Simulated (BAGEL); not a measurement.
**UHF/6-31G(d) (density fitting with qzvpp-jkfit, spherical functions) run of C3H6F (SMILES C[CH]CF)**

What is the energy change on altering one bond length of C3H6F at UHF/6-31G* (density fitting with qzvpp-jkfit, spherical functions)? 

Program for the calculation: BAGEL 1.2.2.

## (1) The structure to begin with

C3H6F has 10 atoms, charge 0, and is taken as a doublet. As SMILES, `C[CH]CF`. The coordinates come from a PBE0-D4/def2-TZVP relaxation. This is one conformer, not always the lowest.

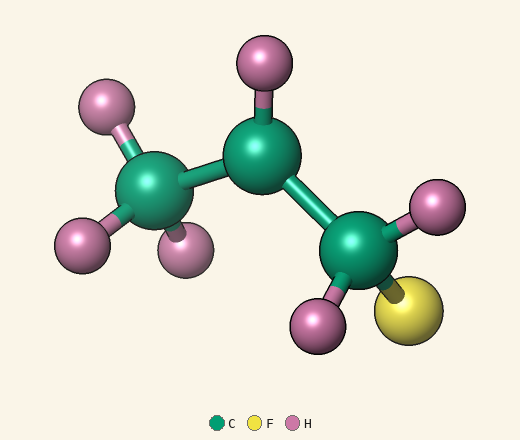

Viewed from a chosen angle; carbon teal, fluorine yellow, hydrogen pink.

## (2) The energy at UHF/6-31G(d) (density fitting with qzvpp-jkfit, spherical functions)

File calc.json:

```json
{ "bagel" : [

{
  "title" : "molecule",
  "basis" : "6-31gs.json",
  "df_basis" : "qzvpp-jkfit",
  "angstrom" : "true",
  "geometry" : [
    { "atom" : "C", "xyz" : [      -0.916700,       0.892800,       0.090400 ] },
    { "atom" : "C", "xyz" : [       0.440100,       0.386700,      -0.213200 ] },
    { "atom" : "C", "xyz" : [       0.782200,      -1.031900,      -0.000700 ] },
    { "atom" : "F", "xyz" : [      -0.130200,      -1.870900,      -0.642600 ] },
    { "atom" : "H", "xyz" : [      -1.685400,       0.200700,      -0.264300 ] },
    { "atom" : "H", "xyz" : [      -1.070700,       1.001600,       1.175400 ] },
    { "atom" : "H", "xyz" : [      -1.095300,       1.870400,      -0.359400 ] },
    { "atom" : "H", "xyz" : [       1.237200,       1.076300,      -0.463800 ] },
    { "atom" : "H", "xyz" : [       0.744100,      -1.307000,       1.064500 ] },
    { "atom" : "H", "xyz" : [       1.777900,      -1.269800,      -0.383600 ] }
  ]
},

{ "title" : "uhf", "charge" : 0, "nopen" : 1 },

{ "title" : "print", "file" : "orbitals.molden", "orbitals" : "true" }

]}
```

The basis set 6-31G* is read from a file made from the Basis Set Exchange's data (not shown).

Started as:

```sh
$ BAGEL_NUM_THREADS=1 BAGEL calc.json > calc.out
```

What it wrote:

```text
* using 1 threads per process

  ===============================================================
  ===============================================================

  *** Geometry ***

  { "atom" : "C", "xyz" : [     -1.732312,      1.687147,      0.170831 ] },
  { "atom" : "C", "xyz" : [      0.831668,      0.730757,     -0.402890 ] },
  { "atom" : "C", "xyz" : [      1.478144,     -1.950008,     -0.001323 ] },
  { "atom" : "F", "xyz" : [     -0.246042,     -3.535489,     -1.214338 ] },
  { "atom" : "H", "xyz" : [     -3.184944,      0.379268,     -0.499455 ] },
  { "atom" : "H", "xyz" : [     -2.023330,      1.892750,      2.221184 ] },
  { "atom" : "H", "xyz" : [     -2.069817,      3.534544,     -0.679168 ] },
  { "atom" : "H", "xyz" : [      2.337969,      2.033912,     -0.876455 ] },
  { "atom" : "H", "xyz" : [      1.406145,     -2.469872,      2.011613 ] },
  { "atom" : "H", "xyz" : [      3.359744,     -2.399574,     -0.724899 ] },

  Number of auxiliary basis functions:      410

  Since a DF basis is specified, we compute 2- and 3-index integrals:
    o Being stored without compression. Storage requirement is 0.015 GB

  Number of basis functions:       68
  Number of electrons      :       33

    * METHOD: MOLECULE                             0.16

  *** Open-shell HF ***

  === Nuclear Repulsion ===
   121.8655290961

      * DIIS with orbital gradients will be used.

  === UHF iteration (6-31gs.json) ===
      0       -216.31950380          0.03799539           0.06
      1       -216.44226818          0.01941891           0.06
      2       -216.46785306          0.01118658           0.06
      3       -216.47894166          0.00144480           0.06
      4       -216.47967593          0.00043031           0.06
      5       -216.47978085          0.00015006           0.06
      6       -216.47982480          0.00003316           0.06
      7       -216.47983032          0.00001536           0.06
      8       -216.47983208          0.00000669           0.06
      9       -216.47983258          0.00000137           0.06
     10       -216.47983265          0.00000067           0.06
     11       -216.47983266          0.00000040           0.06
     12       -216.47983267          0.00000025           0.06
     13       -216.47983267          0.00000009           0.06
     14       -216.47983267          0.00000004           0.06
     15       -216.47983267          0.00000002           0.06
     16       -216.47983267          0.00000001           0.06
    * SCF iteration converged.

    * S^2 (UHF) is 0.7633

    * Permanent dipole moment:
           (   -0.448791,    -0.576684,    -0.375850) a.u.

    * METHOD: UHF                                  1.11

    * METHOD: PRINT                                0.01

  ===============================================================
```

Run time: 1.4 s. Hardware: 1 thread of Arm Neoverse V1, shared host.

## (3) The distorted shape

File input.json:

```json
{ "bagel" : [

{
  "title" : "molecule",
  "basis" : "6-31gs.json",
  "df_basis" : "qzvpp-jkfit",
  "angstrom" : true,
  "geometry" : [
    { "atom" : "C", "xyz" : [   -0.905268,    0.975342,   -0.229205 ] },
    { "atom" : "C", "xyz" : [    0.451532,    0.469242,   -0.532805 ] },
    { "atom" : "C", "xyz" : [    0.793632,   -0.949358,   -0.320305 ] },
    { "atom" : "F", "xyz" : [   -0.118768,   -1.788358,   -0.962205 ] },
    { "atom" : "H", "xyz" : [   -1.673968,    0.283242,   -0.583905 ] },
    { "atom" : "H", "xyz" : [   -1.059268,    1.084142,    0.855795 ] },
    { "atom" : "H", "xyz" : [   -1.083868,    1.952942,   -0.679005 ] },
    { "atom" : "H", "xyz" : [    1.248632,    1.158842,   -0.783405 ] },
    { "atom" : "H", "xyz" : [    0.744100,   -1.307000,    1.064500 ] },
    { "atom" : "H", "xyz" : [    1.789332,   -1.187258,   -0.703205 ] }
  ]
},
{ "title" : "uhf", "nopen" : 1 },
{ "title" : "print", "file" : "orbitals.molden", "orbitals" : true }

]}
```

The basis set 6-31G* is read from a file made from the Basis Set Exchange's data (not shown).

Started as:

```sh
$ BAGEL_NUM_THREADS=1 BAGEL input.json > input.out
```

What it wrote:

```text
* using 1 threads per process

  ===============================================================
  ===============================================================

  *** Geometry ***

  { "atom" : "C", "xyz" : [     -1.710709,      1.843129,     -0.433135 ] },
  { "atom" : "C", "xyz" : [      0.853272,      0.886739,     -1.006856 ] },
  { "atom" : "C", "xyz" : [      1.499747,     -1.794027,     -0.605289 ] },
  { "atom" : "F", "xyz" : [     -0.224439,     -3.379507,     -1.818304 ] },
  { "atom" : "H", "xyz" : [     -3.163341,      0.535250,     -1.103421 ] },
  { "atom" : "H", "xyz" : [     -2.001726,      2.048731,      1.617218 ] },
  { "atom" : "H", "xyz" : [     -2.048214,      3.690526,     -1.283133 ] },
  { "atom" : "H", "xyz" : [      2.359573,      2.189894,     -1.480421 ] },
  { "atom" : "H", "xyz" : [      1.406145,     -2.469872,      2.011613 ] },
  { "atom" : "H", "xyz" : [      3.381347,     -2.243592,     -1.328865 ] },

  Number of auxiliary basis functions:      410

  Since a DF basis is specified, we compute 2- and 3-index integrals:
    o Being stored without compression. Storage requirement is 0.015 GB

  Number of basis functions:       68
  Number of electrons      :       33

    * METHOD: MOLECULE                             0.16

  *** Open-shell HF ***

  === Nuclear Repulsion ===
   120.6325568762

      * DIIS with orbital gradients will be used.

  === UHF iteration (6-31gs.json) ===
      0       -216.27176976          0.03868240           0.06
      1       -216.39652443          0.02035274           0.06
      2       -216.42427068          0.01197553           0.06
      3       -216.43680978          0.00152316           0.06
      4       -216.43772295          0.00048627           0.06
      5       -216.43788389          0.00016408           0.06
      6       -216.43796731          0.00004531           0.06
      7       -216.43798888          0.00003037           0.06
      8       -216.43800837          0.00001929           0.06
      9       -216.43801691          0.00001424           0.06
     10       -216.43802418          0.00000674           0.06
     11       -216.43802566          0.00000218           0.06
     12       -216.43802571          0.00000087           0.06
     13       -216.43802572          0.00000040           0.06
     14       -216.43802572          0.00000024           0.06
     15       -216.43802573          0.00000013           0.06
     16       -216.43802573          0.00000007           0.06
     17       -216.43802573          0.00000005           0.06
     18       -216.43802573          0.00000004           0.06
     19       -216.43802573          0.00000003           0.06
     20       -216.43802573          0.00000001           0.06
     21       -216.43802573          0.00000001           0.06
    * SCF iteration converged.

    * S^2 (UHF) is 0.7777

    * Permanent dipole moment:
           (   -0.426764,    -0.652470,    -0.195082) a.u.

    * METHOD: UHF                                  1.42

    * METHOD: PRINT                                0.01

  ===============================================================
```

It took 1.7 s on 1 thread of Arm Neoverse V1, shared host.

## (4) What came out

Level: UHF/6-31G* (density fitting with qzvpp-jkfit, spherical functions).

| quantity | value |
| --- | --- |
| first shape: total energy | -216.47983 Eh |
| first shape: dipole moment | 2.09 D |
| first shape: ⟨S²⟩ | 0.763 |
| distorted shape: total energy | -216.43803 Eh |
| distorted shape: dipole moment | 2.04 D |
| distorted shape: ⟨S²⟩ | 0.778 |
| energy change with the C3–H9 bond stretched from 1.101 to 1.431 Å | 1.138 eV |

In words: With the C3–H9 bond stretched from 1.101 to 1.431 Å the energy rises by 1.14 eV (26 kcal/mol). The first shape isn't relaxed at this level, so the change isn't measured from a minimum.
